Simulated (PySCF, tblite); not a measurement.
**CH7Cl2Ge2N: a rotation path, then NMR shifts on frames**

Aim: move CH7Cl2Ge2N (`Cl[CH](Cl)[GeH2][NH][GeH3]`) away from its starting geometry and see how NMR shifts follow the geometry.

Programs: tblite 0.8.0 and PySCF 2.14.0, with density-fitted response routines of our own. Each step states its level of theory. These are calculated values for one molecule in the gas phase, unless marked as measured. Atoms are numbered from 0 throughout.

**1. The molecule as given**

13 atoms, charge 0, multiplicity 1; geometry from: GFN2-xTB.

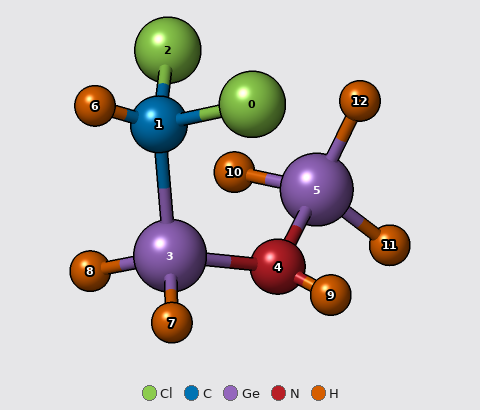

As it starts; chlorine green, carbon blue, germanium purple, nitrogen red, hydrogen orange, atoms numbered.

**2. A band between two rotamers with GFN2-xTB**

What the job is given:

```
{"job": {"kind": "neb", "xc": "GFN2-xTB", "basis": "xTB", "atoms": [2, 1, 3, 4], "turn": 120}, "charge": 0, "multiplicity": 1}
Cl     1.978328     1.663954    -0.944906
C      1.749953     0.677267     0.503522
Cl     0.600221     1.449909     1.599055
Ge     0.937201    -1.065091    -0.070623
N     -0.674272    -0.735807    -0.797039
Ge    -2.011561     0.257234    -0.028599
H      2.706358     0.633552     1.018113
H      1.803224    -1.723574    -1.105306
H      0.747737    -1.884444     1.174012
H     -0.687965    -0.707398    -1.805792
H     -2.077903    -0.139619     1.404602
H     -3.252035    -0.159740    -0.764246
H     -1.823676     1.734243    -0.200521
```

Level: GFN2-xTB climbing-image nudged elastic band, gas phase.

Launch:

```bash
OMP_NUM_THREADS=1 python probes_run.py task.json out
```

One launch serves the whole session: the jobs run in the order shown.

Standard output:

```text
image   E - E0 / eV
  0       0.0000
  1       0.0164
  2       0.0619
  3       0.1020
  4       0.1168
  5       0.1020
  6       0.0680
  7       0.0382
  8       0.0272
```

The final band, with the dihedral Cl2–C1–Ge3–N4:

```tsv
image	dihedral (°)	energy (eV)	energy (kcal/mol)
0	56	0.000	0.0
1	69	0.016	0.4
2	83	0.062	1.4
3	98	0.102	2.4
4	113	0.117	2.7
5	127	0.102	2.4
6	143	0.068	1.6
7	158	0.038	0.9
8	171	0.027	0.6
```

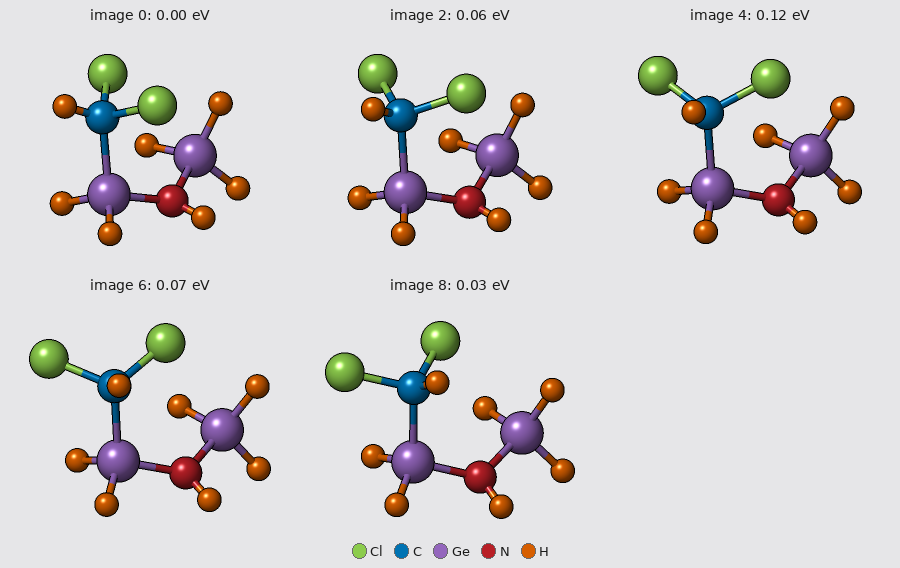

Images along the band.

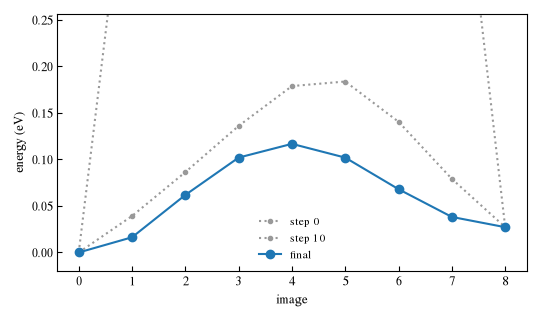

Energy along the band, early and final.

**3. Nuclear shieldings: image 0, PBE0/pcSseg-1**

What the job is given:

```
{"job": {"kind": "nmr", "xc": "PBE0", "basis": "pcSseg-1", "pop": false}, "charge": 0, "multiplicity": 1}
Cl     1.978300     1.664000    -0.944900
C      1.750000     0.677300     0.503500
Cl     0.600200     1.449900     1.599100
Ge     0.937200    -1.065100    -0.070600
N     -0.674300    -0.735800    -0.797000
Ge    -2.011600     0.257200    -0.028600
H      2.706400     0.633600     1.018100
H      1.803200    -1.723600    -1.105300
H      0.747700    -1.884400     1.174000
H     -0.688000    -0.707400    -1.805800
H     -2.077900    -0.139600     1.404600
H     -3.252000    -0.159700    -0.764200
H     -1.823700     1.734200    -0.200500
```

Method: GIAO PBE0/pcSseg-1 NMR shielding, non-relativistic, gas phase.

Standard output:

```text
coarse grid: 55072 points
cycle   1  E = -5169.9132385482  dE = -7.729e-01  |g| = 1.271e+00  |ddm| = 3.589e+00
cycle   2  E = -5169.7697759857  dE =  1.435e-01  |g| = 1.447e+00  |ddm| = 1.478e+00
cycle   3  E = -5170.0230102868  dE = -2.532e-01  |g| = 2.877e-01  |ddm| = 1.126e+00
cycle   4  E = -5170.0408224684  dE = -1.781e-02  |g| = 8.615e-02  |ddm| = 2.847e-01
cycle   5  E = -5170.0419767419  dE = -1.154e-03  |g| = 7.649e-03  |ddm| = 6.663e-02
cycle   6  E = -5170.0419875929  dE = -1.085e-05  |g| = 2.779e-03  |ddm| = 1.111e-02
cycle   7  E = -5170.0419889616  dE = -1.369e-06  |g| = 6.798e-04  |ddm| = 2.775e-03
final grid: 109376 points
cycle   8  E = -5170.0419877884  dE = -2.783e-08  |g| = 7.962e-04  |ddm| = 1.826e-03
cycle   9  E = -5170.0419876920  dE =  9.642e-08  |g| = 1.062e-03  |ddm| = 1.249e-03
cycle  10  E = -5170.0419878741  dE = -1.821e-07  |g| = 1.158e-04  |ddm| = 7.755e-04
cycle  11  E = -5170.0419878769  dE = -2.774e-09  |g| = 1.384e-05  |ddm| = 9.879e-05
cycle  12  E = -5170.0419878769  dE = -3.638e-11  |g| = 3.224e-06  |ddm| = 1.451e-05
converged SCF energy = -5170.0419878769

GIAO shielding tensors (ppm)
atom      isotropic    diamagn.    paramagn.     s11        s22        s33       span
  0 Cl     747.288    1146.576    -399.288    453.250    757.209   1031.405    578.155
  1 C      110.793     251.875    -141.081     75.621    124.647    132.112     56.491
  2 Cl     737.453    1147.615    -410.162    467.415    773.864    971.080    503.665
  3 Ge    1386.842    2753.695   -1366.852   1285.722   1405.019   1469.787    184.065
  4 N      282.346     326.930     -44.584    262.908    276.742    307.388     44.480
  5 Ge    1456.664    2754.461   -1297.797   1335.747   1414.180   1620.066    284.318
  6 H       26.055      30.209      -4.154     21.007     25.493     31.666     10.659
  7 H       26.922      28.100      -1.178     20.277     21.280     39.209     18.932
  8 H       26.992      28.335      -1.343     20.388     21.583     39.005     18.617
  9 H       32.062      32.118      -0.056     21.479     28.306     46.400     24.921
 10 H       27.125      28.572      -1.448     20.494     23.743     37.137     16.643
 11 H       27.075      27.781      -0.706     19.412     22.000     39.814     20.403
 12 H       26.556      28.271      -1.715     18.699     24.100     36.869     18.170
```

It took 25 s on 1 thread of AMD EPYC 7R13, shared host; peak memory 0.98 GiB.

The references, computed at this level on geometries of the same kind, shield at (ppm): ¹H TMS 31.72, ¹³C TMS 186.9, ¹⁵N NH3 267.7, ⁷³Ge GeMe4 1331, ³⁵Cl HCl 950. Their shielding less the atom's gives the shift. The references are single molecules in the gas phase, so shifts against H2O, NH3, PH3, H3PO4 or CFCl3 are not on the usual liquid scales and can be off by tens of ppm. Each atom is listed at this fixed geometry, with no averaging over motion; a spectrum would average atoms that exchange fast.

```tsv
atoms	environment	σ (ppm)	δ (ppm)
C1	sp3 CH bonded to 2 Cl and Ge	110.8	76.1
H6	hydrogen on an sp3 CH bonded to 2 Cl and Ge	26.06	5.66
H12	hydrogen on a germanium bonded to N	26.56	5.16
H7	hydrogen on a germanium bonded to C, N	26.92	4.79
H8	hydrogen on a germanium bonded to C, N	26.99	4.72
H11	hydrogen on a germanium bonded to N	27.08	4.64
H10	hydrogen on a germanium bonded to N	27.12	4.59
H9	hydrogen on a nitrogen bonded to 2 Ge	32.06	-0.34
Cl2	chlorine bonded to C	737	212
Cl0	chlorine bonded to C	747	202
Ge3	germanium bonded to C, N, 2 H	1387	-56
Ge5	germanium bonded to N, 3 H	1457	-126
N4	nitrogen bonded to 2 Ge, H	282.3	-14.6
```

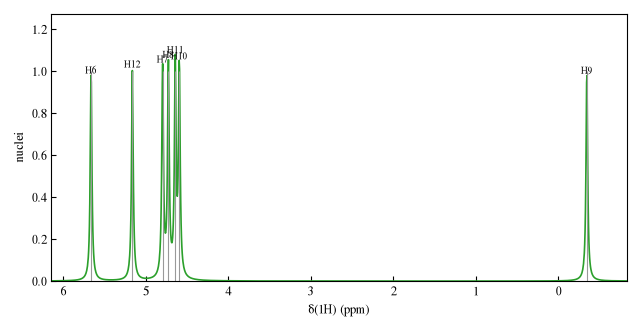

¹H lines at the computed shifts, without couplings. Lines are broadened to a width of 0.02 ppm (Lorentzian).

**4. NMR shieldings: image 2, PBE0/pcSseg-1**

What the job is given:

```
{"job": {"kind": "nmr", "xc": "PBE0", "basis": "pcSseg-1", "pop": false}, "charge": 0, "multiplicity": 1}
Cl     1.366800     1.902200    -0.721600
C      1.750400     0.689000     0.502800
Cl     1.035000     1.153900     2.050000
Ge     0.915400    -1.074000    -0.004200
N     -0.675200    -0.806300    -0.808700
Ge    -1.994300     0.284500    -0.155200
H      2.831100     0.692100     0.624500
H      1.782300    -1.825700    -0.978600
H      0.675200    -1.814300     1.276500
H     -0.633900    -0.810900    -1.817300
H     -2.094100    -0.003200     1.301400
H     -3.234200    -0.125700    -0.889900
H     -1.728600     1.738800    -0.397500
```

With the program's defaults for keys left out, this is: GIAO PBE0/pcSseg-1 NMR shielding, non-relativistic, gas phase.

Standard output:

```text
coarse grid: 55072 points
cycle   1  E = -5169.9108385781  dE = -7.870e-01  |g| = 1.274e+00  |ddm| = 3.586e+00
cycle   2  E = -5169.7604644042  dE =  1.504e-01  |g| = 1.461e+00  |ddm| = 1.504e+00
cycle   3  E = -5170.0213704504  dE = -2.609e-01  |g| = 2.947e-01  |ddm| = 1.155e+00
cycle   4  E = -5170.0402101993  dE = -1.884e-02  |g| = 8.676e-02  |ddm| = 2.931e-01
cycle   5  E = -5170.0413770878  dE = -1.167e-03  |g| = 7.756e-03  |ddm| = 6.709e-02
cycle   6  E = -5170.0413880550  dE = -1.097e-05  |g| = 2.946e-03  |ddm| = 1.127e-02
cycle   7  E = -5170.0413895619  dE = -1.507e-06  |g| = 6.972e-04  |ddm| = 2.886e-03
final grid: 109376 points
cycle   8  E = -5170.0414169914  dE = -4.238e-08  |g| = 7.975e-04  |ddm| = 1.770e-03
cycle   9  E = -5170.0414169096  dE =  8.181e-08  |g| = 1.034e-03  |ddm| = 1.185e-03
cycle  10  E = -5170.0414170710  dE = -1.614e-07  |g| = 1.162e-04  |ddm| = 7.405e-04
cycle  11  E = -5170.0414170739  dE = -2.871e-09  |g| = 1.545e-05  |ddm| = 9.966e-05
cycle  12  E = -5170.0414170739  dE = -5.639e-11  |g| = 3.228e-06  |ddm| = 1.608e-05
converged SCF energy = -5170.0414170739

GIAO shielding tensors (ppm)
atom      isotropic    diamagn.    paramagn.     s11        s22        s33       span
  0 Cl     747.810    1147.102    -399.292    465.668    765.060   1012.703    547.035
  1 C      113.165     251.951    -138.786     75.631    126.329    137.533     61.902
  2 Cl     714.475    1146.868    -432.393    416.975    740.354    986.095    569.120
  3 Ge    1373.008    2753.779   -1380.771   1258.885   1410.129   1450.009    191.124
  4 N      275.180     327.233     -52.053    260.846    265.871    298.822     37.976
  5 Ge    1463.922    2754.887   -1290.964   1336.514   1414.180   1641.073    304.558
  6 H       26.066      30.138      -4.072     21.204     25.312     31.682     10.478
  7 H       26.776      28.268      -1.492     19.851     21.164     39.312     19.461
  8 H       26.960      28.261      -1.301     20.459     22.191     38.229     17.769
  9 H       32.070      32.343      -0.273     21.774     28.160     46.274     24.500
 10 H       27.244      28.478      -1.234     20.538     23.884     37.310     16.772
 11 H       27.110      27.844      -0.734     19.553     21.963     39.813     20.260
 12 H       26.623      28.286      -1.664     18.333     24.633     36.902     18.568
```

Wall time 24 s (1 thread of AMD EPYC 7R13, shared host); peak memory 1 GiB.

In short: δ C1 73.8, Cl2 235, Cl0 202, Ge3 -42, H6 5.65, H12 5.09 ppm.

**5. Shielding tensors: image 4, PBE0/pcSseg-1**

What the job is given:

```
{"job": {"kind": "nmr", "xc": "PBE0", "basis": "pcSseg-1", "pop": false}, "charge": 0, "multiplicity": 1}
Cl     0.970700     2.060900    -0.224100
C      1.794400     0.695000     0.531700
Cl     1.745400     0.872100     2.289800
Ge     0.875100    -1.050000     0.067700
N     -0.661400    -0.777100    -0.834100
Ge    -2.035400     0.307600    -0.302700
H      2.838700     0.754500     0.231400
H      1.756500    -1.890300    -0.819700
H      0.555900    -1.718600     1.369900
H     -0.603800    -0.911400    -1.832500
H     -2.117000     0.145400     1.175600
H     -3.250400    -0.235600    -0.992800
H     -1.873200     1.747900    -0.677900
```

Level: GIAO PBE0/pcSseg-1 NMR shielding, non-relativistic, gas phase.

Standard output:

```text
coarse grid: 55072 points
cycle   1  E = -5169.9084806763  dE = -7.934e-01  |g| = 1.274e+00  |ddm| = 3.592e+00
cycle   2  E = -5169.7596308081  dE =  1.488e-01  |g| = 1.459e+00  |ddm| = 1.505e+00
cycle   3  E = -5170.0192607084  dE = -2.596e-01  |g| = 2.937e-01  |ddm| = 1.154e+00
cycle   4  E = -5170.0379667731  dE = -1.871e-02  |g| = 8.695e-02  |ddm| = 2.949e-01
cycle   5  E = -5170.0391421246  dE = -1.175e-03  |g| = 7.644e-03  |ddm| = 6.744e-02
cycle   6  E = -5170.0391526679  dE = -1.054e-05  |g| = 2.968e-03  |ddm| = 1.104e-02
cycle   7  E = -5170.0391541685  dE = -1.501e-06  |g| = 6.652e-04  |ddm| = 2.773e-03
final grid: 109376 points
cycle   8  E = -5170.0391425488  dE = -3.250e-08  |g| = 7.171e-04  |ddm| = 1.461e-03
cycle   9  E = -5170.0391425221  dE =  2.676e-08  |g| = 8.548e-04  |ddm| = 8.530e-04
cycle  10  E = -5170.0391425973  dE = -7.527e-08  |g| = 8.421e-05  |ddm| = 5.037e-04
cycle  11  E = -5170.0391425990  dE = -1.613e-09  |g| = 1.768e-05  |ddm| = 8.222e-05
cycle  12  E = -5170.0391425990  dE = -7.640e-11  |g| = 2.336e-06  |ddm| = 1.700e-05
converged SCF energy = -5170.0391425990

GIAO shielding tensors (ppm)
atom      isotropic    diamagn.    paramagn.     s11        s22        s33       span
  0 Cl     732.033    1147.499    -415.466    460.587    761.381    974.131    513.544
  1 C      109.556     250.837    -141.282     68.741    120.883    139.043     70.302
  2 Cl     699.309    1146.050    -446.741    419.033    700.373    978.522    559.490
  3 Ge    1364.778    2753.464   -1388.686   1223.344   1408.237   1462.753    239.409
  4 N      264.852     327.829     -62.977    238.669    261.329    294.558     55.889
  5 Ge    1457.536    2754.531   -1296.996   1312.086   1419.647   1640.874    328.788
  6 H       25.914      29.750      -3.836     21.594     25.030     31.118      9.524
  7 H       26.668      28.273      -1.605     19.633     21.407     38.963     19.330
  8 H       26.925      27.986      -1.061     20.046     23.119     37.611     17.566
  9 H       31.942      32.389      -0.447     21.151     28.342     46.334     25.183
 10 H       27.363      28.386      -1.023     20.664     24.091     37.334     16.670
 11 H       27.047      27.775      -0.728     19.423     21.952     39.767     20.344
 12 H       26.462      28.498      -2.036     17.849     24.774     36.764     18.915
```

Run time: 25 s. Hardware: 1 thread of AMD EPYC 7R13, shared host; peak memory 1 GiB.

Key values: δ C1 77.4, Cl2 250, Cl0 218, Ge3 -34, H6 5.80, H12 5.25 ppm.

**6. Shielding tensors: image 6, PBE0/pcSseg-1**

What the job is given:

```
{"job": {"kind": "nmr", "xc": "PBE0", "basis": "pcSseg-1", "pop": false}, "charge": 0, "multiplicity": 1}
Cl     0.630800     2.042200     0.423800
C      1.774000     0.702000     0.544500
Cl     2.398000     0.595300     2.195000
Ge     0.845500    -1.043600     0.143100
N     -0.627600    -0.753700    -0.849100
Ge    -2.025800     0.345400    -0.424000
H      2.618100     0.942600    -0.100100
H      1.759400    -1.946600    -0.639200
H      0.455300    -1.623600     1.468400
H     -0.579600    -1.028700    -1.817600
H     -2.149600     0.294400     1.059000
H     -3.218200    -0.274700    -1.095100
H     -1.884700     1.749500    -0.926300
```

Level: GIAO PBE0/pcSseg-1 NMR shielding, non-relativistic, gas phase.

Standard output:

```text
coarse grid: 55072 points
cycle   1  E = -5169.9109772214  dE = -7.794e-01  |g| = 1.272e+00  |ddm| = 3.602e+00
cycle   2  E = -5169.7710823689  dE =  1.399e-01  |g| = 1.444e+00  |ddm| = 1.480e+00
cycle   3  E = -5170.0216754135  dE = -2.506e-01  |g| = 2.834e-01  |ddm| = 1.124e+00
cycle   4  E = -5170.0389460458  dE = -1.727e-02  |g| = 8.642e-02  |ddm| = 2.877e-01
cycle   5  E = -5170.0401155576  dE = -1.170e-03  |g| = 7.338e-03  |ddm| = 6.740e-02
cycle   6  E = -5170.0401254410  dE = -9.883e-06  |g| = 2.778e-03  |ddm| = 1.080e-02
final grid: 109376 points
cycle   7  E = -5170.0401260131  dE = -2.073e-07  |g| = 2.839e-03  |ddm| = 5.206e-03
cycle   8  E = -5170.0401258633  dE =  1.499e-07  |g| = 3.230e-03  |ddm| = 5.058e-03
cycle   9  E = -5170.0401272831  dE = -1.420e-06  |g| = 3.510e-04  |ddm| = 2.486e-03
cycle  10  E = -5170.0401273073  dE = -2.426e-08  |g| = 7.250e-05  |ddm| = 3.444e-04
cycle  11  E = -5170.0401273086  dE = -1.217e-09  |g| = 6.041e-06  |ddm| = 6.130e-05
cycle  12  E = -5170.0401273085  dE =  9.095e-12  |g| = 3.291e-06  |ddm| = 1.142e-05
converged SCF energy = -5170.0401273085

GIAO shielding tensors (ppm)
atom      isotropic    diamagn.    paramagn.     s11        s22        s33       span
  0 Cl     728.828    1147.707    -418.880    461.673    765.601    959.208    497.535
  1 C      109.199     250.208    -141.009     62.802    124.737    140.058     77.256
  2 Cl     721.519    1145.532    -424.013    460.229    707.739    996.589    536.360
  3 Ge    1380.756    2753.482   -1372.726   1231.155   1406.567   1504.546    273.391
  4 N      265.786     328.076     -62.289    237.098    257.459    302.801     65.703
  5 Ge    1455.158    2754.416   -1299.258   1319.578   1420.083   1625.814    306.236
  6 H       25.919      29.542      -3.622     21.675     25.335     30.748      9.073
  7 H       26.773      28.204      -1.432     19.741     21.715     38.862     19.120
  8 H       27.058      27.815      -0.756     19.947     23.512     37.716     17.769
  9 H       31.993      32.440      -0.448     20.702     28.623     46.653     25.952
 10 H       27.239      28.450      -1.211     20.696     24.057     36.964     16.268
 11 H       27.029      27.805      -0.776     19.320     21.990     39.776     20.456
 12 H       26.593      28.723      -2.131     18.312     24.432     37.034     18.722
```

Run time: 25 s. Hardware: 1 thread of AMD EPYC 7R13, shared host; peak memory 1 GiB.

This run: δ C1 77.7, Cl2 228, Cl0 221, Ge3 -50, H6 5.80, H12 5.12 ppm.

**7. NMR shieldings: image 8, PBE0/pcSseg-1**

What the job is given:

```
{"job": {"kind": "nmr", "xc": "PBE0", "basis": "pcSseg-1", "pop": false}, "charge": 0, "multiplicity": 1}
Cl     0.456300     1.824600     1.165300
C      1.692200     0.729600     0.534200
Cl     2.949700     0.454400     1.744500
Ge     0.826100    -1.046800     0.228800
N     -0.637000    -0.829300    -0.802400
Ge    -1.988200     0.373100    -0.532200
H      2.160700     1.227700    -0.311900
H      1.781900    -1.986100    -0.450900
H      0.420900    -1.510400     1.593200
H     -0.578900    -1.190900    -1.741000
H     -2.296900     0.376400     0.922700
H     -3.141400    -0.165300    -1.328200
H     -1.649900     1.743500    -1.039700
```

With the program's defaults for keys left out, this is: GIAO PBE0/pcSseg-1 NMR shielding, non-relativistic, gas phase.

Standard output:

```text
coarse grid: 55072 points
cycle   1  E = -5169.9139293586  dE = -7.714e-01  |g| = 1.271e+00  |ddm| = 3.602e+00
cycle   2  E = -5169.7799437354  dE =  1.340e-01  |g| = 1.434e+00  |ddm| = 1.454e+00
cycle   3  E = -5170.0244597863  dE = -2.445e-01  |g| = 2.762e-01  |ddm| = 1.092e+00
cycle   4  E = -5170.0407515390  dE = -1.629e-02  |g| = 8.603e-02  |ddm| = 2.787e-01
cycle   5  E = -5170.0419180556  dE = -1.167e-03  |g| = 7.135e-03  |ddm| = 6.634e-02
cycle   6  E = -5170.0419276142  dE = -9.559e-06  |g| = 2.599e-03  |ddm| = 1.071e-02
final grid: 109376 points
cycle   7  E = -5170.0419028687  dE = -1.425e-07  |g| = 2.660e-03  |ddm| = 5.377e-03
cycle   8  E = -5170.0419023964  dE =  4.723e-07  |g| = 3.180e-03  |ddm| = 5.336e-03
cycle   9  E = -5170.0419041582  dE = -1.762e-06  |g| = 4.521e-04  |ddm| = 2.825e-03
cycle  10  E = -5170.0419042055  dE = -4.729e-08  |g| = 7.331e-05  |ddm| = 4.474e-04
cycle  11  E = -5170.0419042065  dE = -9.986e-10  |g| = 6.146e-06  |ddm| = 5.567e-05
converged SCF energy = -5170.0419042065

GIAO shielding tensors (ppm)
atom      isotropic    diamagn.    paramagn.     s11        s22        s33       span
  0 Cl     732.100    1147.573    -415.473    477.104    759.132    960.063    482.960
  1 C      114.414     249.383    -134.970     69.353    136.346    137.542     68.190
  2 Cl     754.437    1145.221    -390.784    475.384    755.338   1032.588    557.204
  3 Ge    1392.902    2753.815   -1360.913   1277.577   1389.540   1511.589    234.012
  4 N      273.638     328.068     -54.430    250.551    261.245    309.118     58.567
  5 Ge    1461.239    2754.879   -1293.640   1338.483   1421.627   1623.607    285.125
  6 H       26.210      29.446      -3.237     21.341     26.538     30.749      9.408
  7 H       26.887      28.149      -1.262     19.677     22.142     38.842     19.165
  8 H       27.211      27.960      -0.749     20.453     23.337     37.844     17.391
  9 H       32.232      32.555      -0.324     20.704     29.280     46.711     26.007
 10 H       27.077      28.708      -1.630     20.456     23.996     36.779     16.323
 11 H       27.155      28.024      -0.869     19.589     22.120     39.755     20.166
 12 H       26.774      28.851      -2.077     19.022     23.827     37.472     18.450
```

Run time: 24 s. Hardware: 1 thread of AMD EPYC 7R13, shared host; peak memory 1 GiB.

This run: δ C1 72.5, Cl0 218, Cl2 195, Ge3 -62, H6 5.51, H12 4.94 ppm.

**8. Run by run: NMR shifts**

Shifts (ppm) of some atoms, chosen among heavy atoms and hydrogens apart, with basis size and wall time:

```tsv
frame	H6	H12	Cl2	Cl0	Ge3	Ge5	N4	functions	time
image 0	5.66	5.16	212	202	-56	-126	-14.6	199	25 s
image 2	5.65	5.09	235	202	-42	-133	-7.5	199	24 s
image 4	5.80	5.25	250	218	-34	-127	2.9	199	25 s
image 6	5.80	5.12	228	221	-50	-124	1.9	199	25 s
image 8	5.51	4.94	195	218	-62	-130	-5.9	199	24 s
```

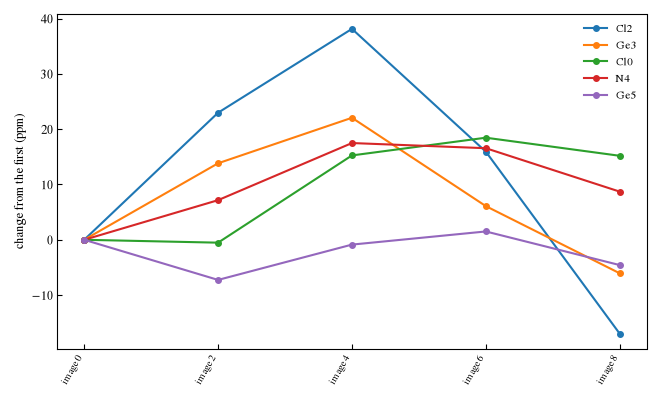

How five of the tabulated atoms move from run to run.

**9. Summary of results**

| quantity | value |
| --- | --- |
| barrier | 0.117 eV (2.7 kcal/mol) at image 4 |
| end to end (GFN2-xTB) | 0.027 eV |
| ¹³C shifts against TMS (PBE0/pcSseg-1, image 0) | 76.1 ppm |
| ¹H shifts against TMS (PBE0/pcSseg-1, image 0) | 5.66, 5.16, 4.79, 4.72, 4.64, 4.59, -0.34 ppm |
| ³⁵Cl shifts against HCl (PBE0/pcSseg-1, image 0) | 212, 202 ppm |
| ⁷³Ge shifts against GeMe4 (PBE0/pcSseg-1, image 0) | -56, -126 ppm |
| ¹⁵N shifts against NH3 (PBE0/pcSseg-1, image 0) | -14.6 ppm |
| range of the shift of Cl2 | 195 to 250 ppm |

What this shows: Along the band the dihedral turns by 115°, and the top (dihedral 113°) lies 2.7 kcal/mol above the start (GFN2-xTB, rough), so at room temperature this motion is fast. Ends this close can change order at a higher level. The top was not checked by a frequency run. C1 stands next to heavy halogen, whose spin-orbit shielding this run leaves out, so the computed shift lies too far downfield, most of all for carbon beside Br or I. Shifts at one fixed geometry are not the observed spectrum, which averages over the motion. In the first frame run (image 0): The widest tensor belongs to Cl0: span 578 ppm, with a paramagnetic part of -399 ppm. Across the 5 runs the shift of Cl2 moves most, between 195 (image 8) and 250 ppm (image 4). Spin-orbit coupling is left out, which matters for shieldings and couplings at and beside the heavy atoms.
